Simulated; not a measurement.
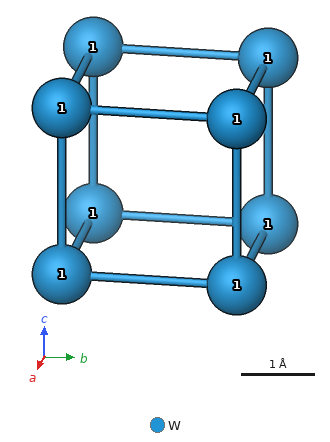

**Figure 1.** The structure (ball-and-stick view of the cell of the calculation, seen at an oblique angle; atoms are numbered from 1 in the order of the input). An atom can appear more than once, as a periodic image.

Single-point calculation of W

- system: W (Pm-3m, 1 atom in the cell)
- method: DFT, LDA, all-electron LAPW

The run did not end well. Figures and captions count atoms from 1; the log counts them from 0 in places.

**The input**
```yaml
crystal:
  lattice:
    - [2.4489406838, 0.0, 0.0]
    - [0.0, 2.4489406838, 0.0]
    - [0.0, 0.0, 2.4489406838]
  atoms:
    - { symbol: W, position: [0.0, 0.0, 0.0], spin: 2.0 }
kpoints:
  mp_grid: { grid: [15, 15, 15] }
scf:
  occupations: { method: fermi_dirac, width: 0.08 }
  algorithm: direct_min
hamiltonian:
  xc: lda
  pseudopotentials: { kind: all_electron, lapw: { basis_error: 0.001 } }
output:
  forces: true
  stress: true
  eigenvalues: true
  populations: true
magnetization:
  spin_polarized: true
```

Hardware: 1 thread of AMD EPYC (Zen 3), 64 GiB of memory available, shared host.

Command:
```bash
dft run input.yaml --threads 1 --pin off --max-ram 2048MiB --backend cpu --events-out ev --progress --plain --runs-dir out
```

**Log**
```
W: projections on atomic orbitals take those of the free atom 1s2 2s2 2p6 3s2 3p6 3d10 4s2 4p6 4d10 4f14 5s2 5p6 5d4 6s2, of charge +0.00 (hamiltonian.pseudopotentials.projection_atoms)
LAPW: plane waves up to 10.053 Å⁻¹, error target 1.0e-3 eV per atom; small_component_spin mean_spin; W in spheres of 1.224 Å, 44 of its electrons in bands, Dirac shells [] (how accurate: hamiltonian.pseudopotentials.lapw.basis_error, Limitations)
Engine: dft, x86_64-unknown-linux-gnu
Pseudopotentials: kind: all_electron
Pseudopotential: W, LAPW, valence charge 44, lapw/all_electron/scalar/gaussian/W, Koelling and Harmon's equation, gaussian nucleus
Functional definition: SPW92
  exchange = slater_x
  correlation = pw_c
Crystal: 1 atoms, lattice volume = 14.687 Å³
Basis set: ecut = 385.0324636797187 eV, 251 PW (Γ), exchange–correlation at level 2
Bands: 28, of which v1, the nominal top of the filled ones, is band 22 counted from 1 (21 counted from 0)
Symmetry: 48 space group operations
Space group: Pm-3m (ITA 221), of the structure as read, at distance tolerance 2.4e-5 Å
Magnetic group: BNS 221.92 (UNI 1594), of the structure as read, at distance tolerance 2.4e-5 Å
k-points: 120 of 3375
Non-local potential: W, projectors of the file, none
Initial density: superposition of atomic densities (chi_scale 0.1, normalization cell)
Starting moments: Σ|m| = 2 μB on 1 of 1 site
Initial wavefunctions: plane waves of lowest kinetic energy (no species holds an atomic orbital)
Functional: x = slater, c = lda
iter 1 solved again at ethr=1.54e-4 eV; its pass at ethr=1.00e-1 eV (dr2=6.80e-2 eV) is discarded
SCF iter   1: F=—  HF=-438945.657277 eV  |F-HF|=—  |Δ(HF+E_count)|=         —  Δρ=6.90e-2 (↑6.90e-2 ↓6.64e-2)  dr2=6.81e-2  dr2_m=5.73e-1  M=0.290 μB ∫|m|=0.313 μB  β_m=0.30  ethr=1.54e-4  ⟨swp⟩=3.0  Hψ=42887  notcnv=0
Mixer restart at iter 1: flushing history
preconditioner: auto → none  [metal: Δε(μ)=0.047 eV  Ē_g=34.100 eV  σ=0.080 eV  W_gap=0.15  n_scr=6 (ndim 8)  ℏωp=49.4 eV  f_vac=0.000  D(μ)=0.63/eV (n_scr^D=6)  sad-step TF]
SCF iter   2: F=—  HF=-438945.559990 eV  |F-HF|=—  |Δ(HF+E_count)|=   9.73e-2  Δρ=4.96e-2 (↑4.96e-2 ↓4.87e-2)  dr2=4.31e-2  dr2_m=2.99e-1  M=0.248 μB ∫|m|=0.262 μB  β_m=0.65  ethr=1.54e-4  ⟨swp⟩=2.0  Hψ=19339  notcnv=0
iter 3 solved again at ethr=5.96e-6 eV; its pass at ethr=9.80e-5 eV (dr2=2.62e-3 eV) is discarded
SCF iter   3: F=—  HF=-438945.580460 eV  |F-HF|=—  |Δ(HF+E_count)|=   2.05e-2  Δρ=6.92e-3 (↑6.92e-3 ↓6.03e-3)  dr2=2.62e-3  dr2_m=4.74e-3  M=0.065 μB ∫|m|=0.066 μB  ethr=5.96e-6  ⟨swp⟩=2.0  Hψ=33878  notcnv=0
Mixer restart at iter 3: flushing history
SCF iter   4: F=—  HF=-438945.644163 eV  |F-HF|=—  |Δ(HF+E_count)|=         —  Δρ=1.04e-3 (↑1.04e-3 ↓1.04e-3)  dr2=9.66e-5  dr2_m=8.67e-5  M=0.017 μB ∫|m|=0.017 μB  ethr=5.96e-6  ⟨swp⟩=3.0  Hψ=23614  notcnv=0
the basis was enlarged: its passes take 568.9 KiB over the memory plan, 2 of 2 planned eigensolver slots
SCF iter   5: F=—  HF=-438945.528181 eV  |F-HF|=—  |Δ(HF+E_count)|=   1.16e-1  Δρ=1.48e-3 (↑1.48e-3 ↓9.36e-4)  dr2=7.34e-4  dr2_m=5.26e-5  M=0.013 μB ∫|m|=0.013 μB  ethr=2.20e-7  ⟨swp⟩=3.0  Hψ=24572  notcnv=0
SCF iter   6: F=—  HF=-438945.522630 eV  |F-HF|=—  |Δ(HF+E_count)|=   5.55e-3  Δρ=5.89e-4 (↑3.32e-4 ↓5.89e-4)  dr2=6.92e-5  dr2_m=1.61e-5  M=0.007 μB ∫|m|=0.007 μB  ethr=2.20e-7  ⟨swp⟩=3.0  Hψ=21503  notcnv=0
SCF iter   7: F=—  HF=-438945.522402 eV  |F-HF|=—  |Δ(HF+E_count)|=   2.28e-4  Δρ=1.75e-4 (↑1.75e-4 ↓1.18e-4)  dr2=2.09e-6  dr2_m=2.55e-6  M=0.003 μB ∫|m|=0.003 μB  ethr=1.57e-7  ⟨swp⟩=2.0  Hψ=19246  notcnv=0
Mixer restart at iter 7: flushing history
SCF iter   8: F=—  HF=-438945.522403 eV  |F-HF|=—  |Δ(HF+E_count)|=   5.90e-7  Δρ=3.92e-5 (↑2.83e-5 ↓3.92e-5)  dr2=6.55e-8  dr2_m=1.43e-7  M=0.000 μB ∫|m|=0.000 μB  ethr=4.74e-9  ⟨swp⟩=2.1  Hψ=19276  notcnv=0
Mixer restart at iter 8: flushing history
SCF iter   9: F=—  HF=-438945.522403 eV  |F-HF|=—  |Δ(HF+E_count)|=   1.02e-7  Δρ=4.06e-6 (↑4.06e-6 ↓2.59e-6)  dr2=9.31e-10  dr2_m=1.37e-9  M=0.000 μB ∫|m|=0.000 μB  ethr=1.49e-10  ⟨swp⟩=2.9  Hψ=19940  notcnv=0
SCF iter  10: F=—  HF=-438945.522402 eV  |F-HF|=—  |Δ(HF+E_count)|=   2.32e-7  Δρ=3.74e-6 (↑3.74e-6 ↓2.15e-6)  dr2=2.00e-9  dr2_m=7.97e-10  M=0.000 μB ∫|m|=0.000 μB  ethr=8.81e-12 (applied; sched 2.12e-12)  ⟨swp⟩=3.0  Hψ=23689  notcnv=0
SCF iter  11: F=—  HF=-438945.522402 eV  |F-HF|=—  |Δ(HF+E_count)|=   1.70e-8  Δρ=9.74e-7 (↑7.87e-7 ↓9.74e-7)  dr2=2.16e-11  dr2_m=1.01e-10  M=0.000 μB ∫|m|=0.000 μB  ethr=7.02e-12 (applied; sched 2.12e-12)  ⟨swp⟩=2.0  Hψ=19247  notcnv=0
```

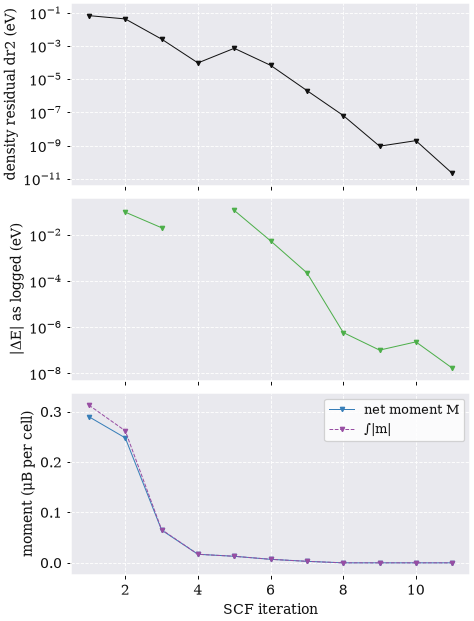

**Figure 2.** Convergence of the self-consistent field: density residual dr2, size of the energy change and magnetic moment against the SCF iteration. The run ended after 11 iterations. The net moment goes from 0.3 to 0.0 μB per cell, and ∫|m| falls to zero.

**What the run reported**

```tsv
quantity	value
outcome	stopped at the time limit
space group (tolerance 0.01 Å)	Pm-3m (221)
wall time	2.2 min
peak memory	0.94 GiB
```

**Diagnosis**

Settings chosen away from the usual ones: magnetization = {"spin_polarized": true}, scf.algorithm = "direct_min". The run was cut off by its time limit, so the output is incomplete.
